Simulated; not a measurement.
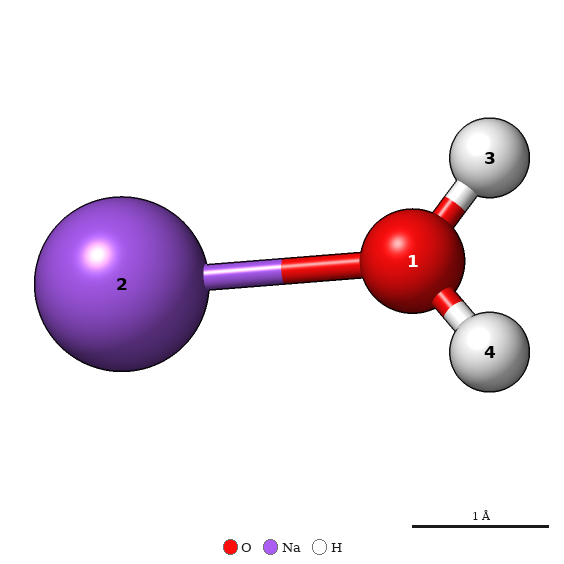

Orthographic view with a scale bar. Charge +1, singlet. The computed structure is the end point of a PBE0-D4/def2-TZVP optimisation. No frequency run is at hand to confirm it as a minimum.

Reconstruct the coordinates (Å) as seen: x to the right, y up, z towards the viewer, origin at the mean of the atomic positions.

```xyz
4
H2NaO
O    0.25   0.02   0.06
Na  -1.90  -0.15  -0.42
H    0.82   0.78  -0.08
H    0.82  -0.65   0.44
```

The PBE0-D4/def2-TZVP run behind this (4 atoms in its input) took 4.1 s of wall time on 2 threads of Arm Neoverse V2. The host was shared with other jobs. The program was a development build.
